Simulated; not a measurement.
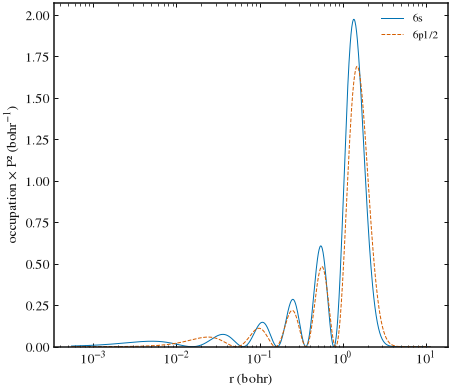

U²⁺ (Z = 92, 90 electrons) in the configuration [Rn] 5f4 (open shells shared over both j by 2j + 1). Computed with the in-house radial solver: Dirac Kohn-Sham, BLYP, spin-unpolarised, spherical densities, point nucleus.

The plot shows the radial probability densities P² (large components) of 6p1/2 and 6s, each times its occupation.

Describe it and give its main numbers.

6s: outer maximum at 1.36 bohr, ⟨r⟩ = 1.49 bohr, 5 nodes, eigenvalue −57.7 eV; 6p1/2: outer maximum at 1.49 bohr, ⟨r⟩ = 1.67 bohr, 4 nodes, eigenvalue −40.3 eV.

Run time: the run behind this took 0.27 s on one thread (processor not recorded).
